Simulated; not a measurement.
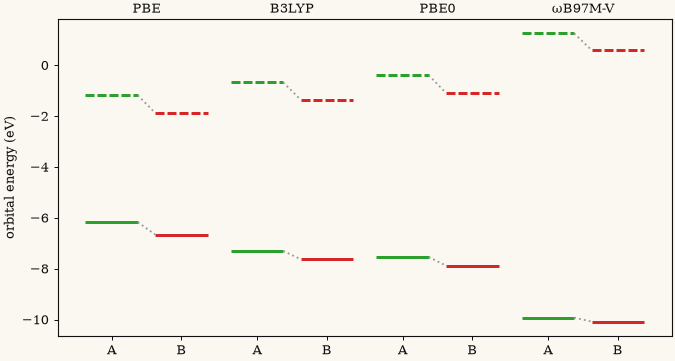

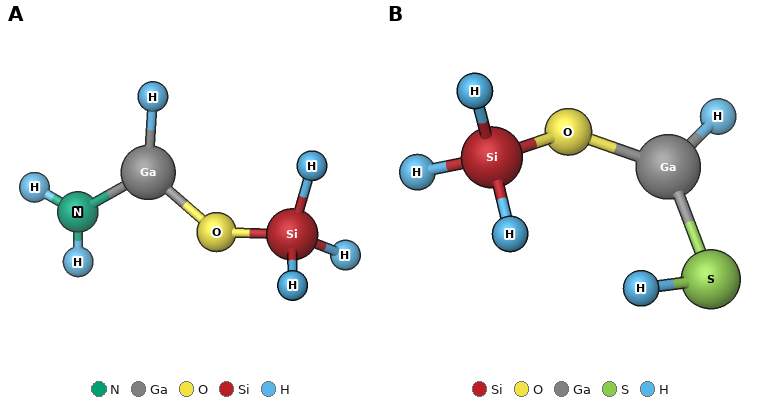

One change: A, GaSiNH₆O (SMILES [NH2][GaH][O][SiH3]), becomes B, GaSiH₅SO (SMILES [SiH3][O][GaH][SH]). NH₂ on Ga is replaced by SH. HOMO (solid) and LUMO (dashed) computed in def2-TZVPP at PBE0-D4/def2-TZVP geometries, both minima by their frequencies, gas phase. Empty levels above zero depend strongly on the basis.

> What does the change do to HOMO and LUMO?

PBE: the HOMO falls by 0.49 eV, the LUMO falls by 0.69 eV, and the separation goes from 4.99 to 4.78 eV. B3LYP: the HOMO falls by 0.33 eV, the LUMO falls by 0.68 eV, and the separation goes from 6.63 to 6.27 eV. PBE0: the HOMO falls by 0.34 eV, the LUMO falls by 0.70 eV, and the separation goes from 7.15 to 6.79 eV. ωB97M-V: the HOMO falls by 0.16 eV, the LUMO falls by 0.66 eV, and the separation goes from 11.18 to 10.67 eV.

> Do the functionals agree on the effect?

They agree on the direction for both levels; the HOMO shift lies between −0.49 and −0.16 eV and the LUMO shift between −0.70 and −0.66 eV, while the separations themselves differ by up to 6.2 eV between functionals.

Caveats: one conformer of each flexible molecule.
